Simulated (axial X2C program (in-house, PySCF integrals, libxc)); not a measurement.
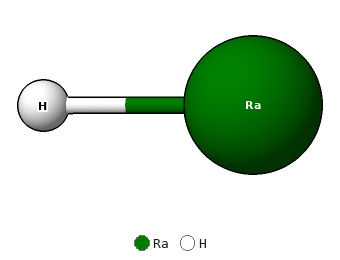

Figure 1. The molecule at the reference distance of 2.435 Å.

Relativistic diatomic calculation for RaH⁻

System: RaH⁻, single determinant with Ω = 0.
Method: PBE0, two-component X2C with atomic mean-field Coulomb and Gaunt terms, Ra dyall-acv3z, H dyall-av3z (cores contracted) (axial X2C program (in-house, PySCF integrals, libxc)).

Results in brief:

- outcome: converged; a filled level lies above zero
- bond length rₑ: 2.433 Å
- ωₑ: 929.5 cm⁻¹
- energy at the minimum: −24999.92804 hartree
- depth below the fragments: 1.88 eV
- hardware: 1 thread of INTEL XEON PLATINUM @ 2.10GHz (Emerald Rapids), 24 GiB of memory available, shared host
- wall time: 8.4 s
- peak memory: 0.8 GiB

Remarks:

The highest filled level (PBE0, up to 0.28 eV) lies above zero. That is common for anions, where the functional's self-interaction leaves the outer electrons unbound; only the finite basis holds them, so such levels depend on it. Limits: 5 of the 10 points asked for were kept.

Input:
```
{"zs": [88, 1], "q": -1, "bas": ["dyall-acv3z", "dyall-av3z"], "levels": ["PBE0", "HF", "PBE50"], "cc": true, "r0": 2.33, "thr": -2.0, "nmax": 90, "npts": 10, "nst": 2, "ntry": 6}
```

The line is the task of a batch: nuclear charges, charge, bases, the levels to run, a first guess of the distance and further settings. This report covers PBE0 with spin-orbit coupling. The log is that of the reference distance 2.435 Å, started from orbitals converged before.

The run was one of a batch that the task file lists, launched with:
```bash
python <driver script> task.json out
```

Log:
```
two-component X2C + atomic mean field  PBE0
basis functions 221  fitting functions 1134  grid points 5068
iter        total energy     max residual
   1     -24999.928043178     7.86e-05
   2     -24999.928043178     5.54e-06
converged
one-electron -34035.11381676  Coulomb 9490.41496952  exact exchange -110.37110012  xc functional -337.96141394  nuclear repulsion 19.12426881  atomic mean-field constant -26.02095070
```

The points of the curve:

```
R (Å)    E (hartree)  dipole (D; origin at the first atom, positive when the second is positive)  highest filled (eV)  lowest empty (eV)
2.289  −24999.926628                                                                        1.16                 0.28               1.28
2.362  −24999.927725                                                                        0.84                 0.26               1.29
2.435  −24999.928043                                                                        0.49                 0.24               1.30
2.520  −24999.927633                                                                        0.04                 0.21               1.30
2.606  −24999.926572                                                                       −0.43                 0.19               1.31
```

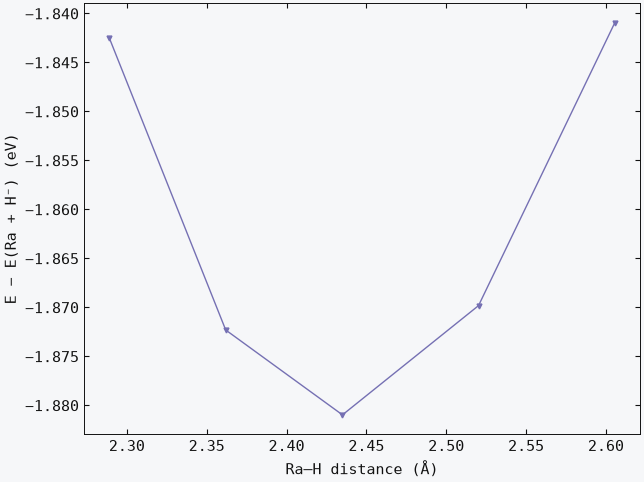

Figure 2. Energy at 5 bond lengths, for one set of occupations held fixed; the line joins the points. A polynomial of degree 3 through 5 points gives rₑ = 2.433 Å, ωₑ = 929.5 cm⁻¹ and Bₑ = 2.839 cm⁻¹. The minimum lies 1.88 eV below Ra + H⁻, each computed as one determinant at the same level.

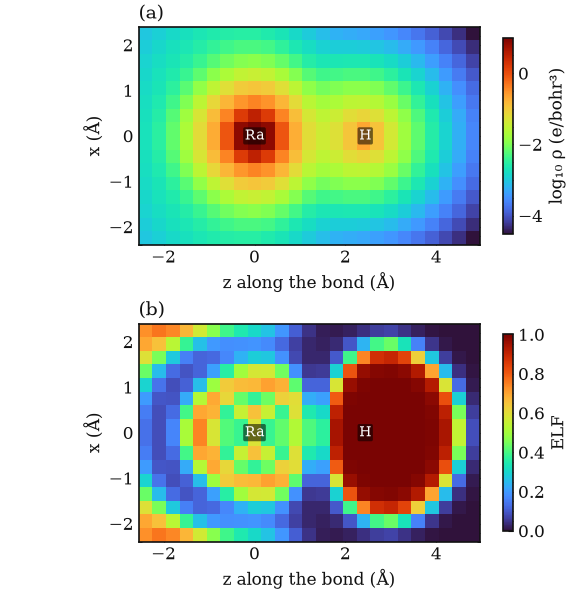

Figure 3. (a) electron density on a logarithmic scale; (b) electron localisation function, in a plane that holds the axis, at 2.44 Å, on points 0.3 Å apart (one half computed, the other mirrored); the structure near the nuclei is finer than these points.

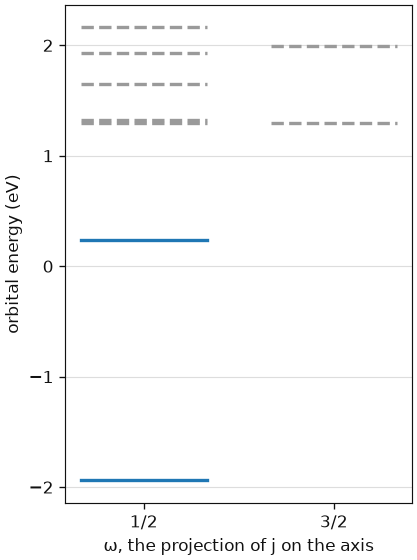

Figure 4. Orbital energies near the frontier at 2.44 Å, filled (solid) and empty (dashed); the Kramers partners at −ω are degenerate and not drawn. The highest filled spinor (1/2; 58 % Ra s, 20 % Ra p) lies at 0.24 eV, the lowest empty one (1/2; 100 % Ra p) at 1.30 eV. A filled level above zero is held only by the finite basis .
